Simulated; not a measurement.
# Liquid MgCl₂ from first principles

102 atoms of MgCl₂, liquid at about 1080 K and 1.64 g/cm³, followed by molecular dynamics with forces from PBE+D3(BJ). The left panel shows the mean square of the distance that atoms have moved after a given time, the right one g(r), the number of pairs at each distance against that of a uniform spread, up to 7.3 Å.

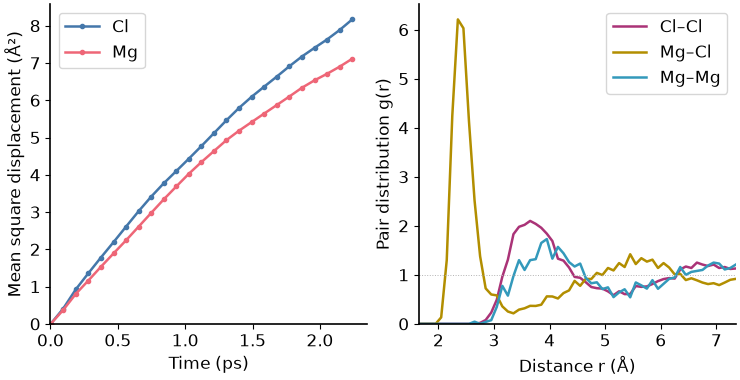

Cl reaches 8.2 Å² after 2.2 ps and Mg 7.1 Å². The slope of the second half, divided by six, gives diffusion coefficients of about 5 × 10⁻⁵ cm²/s for Cl and 4 × 10⁻⁵ cm²/s for Mg; a run this short in a cell this small gives such values only roughly. The nearest neighbours are Mg–Cl pairs, with a peak at about 2.4 Å.

Unless a measurement is named, the values are calculated.

Cost of the run (dynamics of 2240 steps, PBE+D3(BJ), MgCl2, 102 atoms, k-mesh 1×1×1, cutoff 420 eV): 14 min of wall time on 1 × NVIDIA GB200 with 32 threads of Arm Neoverse V2, shared host.
